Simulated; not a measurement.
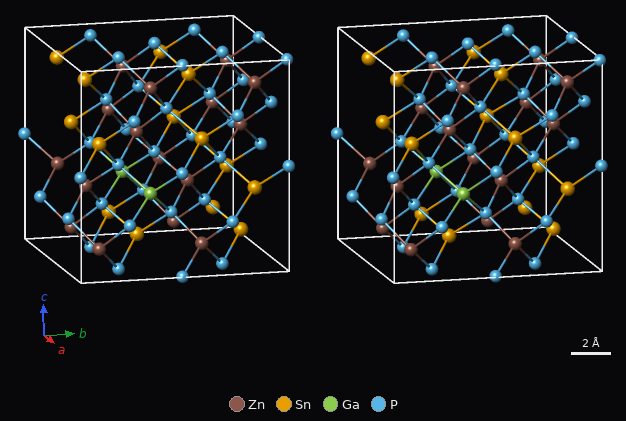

Two geometries of a defect cell of composition Zn16Sn14Ga2P32, drawn at one scale. One is the start of a relaxation, the other its converged end. A ball-and-stick model of the cell of the calculation (origin shifted), seen slightly off an axis.

These are results of DFT, PBEsol, PAW, plane waves, not measurements. (plane-wave cutoff 420 eV; k-point mesh 1 × 1 × 1; mesh shifted by (0.25, 0.25, 0.25); no spin polarisation; atoms relaxed in a fixed cell; force threshold 0.03 eV/Å; at most 80 steps)

**Which of the two is the end point?**

The left one is the relaxed one. A P atom moves most: 0.20 Å roughly along [−1 −1 −1]. Largest moves by element: P 0.20 Å, Sn 0.13 Å, Zn 0.10 Å, Ga 0.05 Å. The lattice vectors keep their values. Some distances before and after: Ga–P 2.534 → 2.377 Å, Ga–P 2.520 → 2.369 Å, Ga–P 2.517 → 2.401 Å, P–Zn 2.454 → 2.344 Å. Among the angles between lasting bonds that change: P–Sn–P 105.7° → 111.9°, P–Zn–P 104.2° → 110.0°, Zn–P–Ga 107.0° → 112.7°. After 4 geometry steps the energy has fallen by 1.183 eV per cell of the calculation. The largest force component goes from 1 to 0.011 eV/Å.

The PBEsol relaxation behind this (64 atoms in its input) took 8.2 s on one NVIDIA GB300 GPU, with 8 threads of Arm Neoverse V2. Launch command: `dft run in.yaml --threads 8 --pin off --max-ram 118750MiB --runs-dir r --events-out ev --progress --plain --backend cuda --devices 0,`. The host was shared with other jobs. The program was a development build.
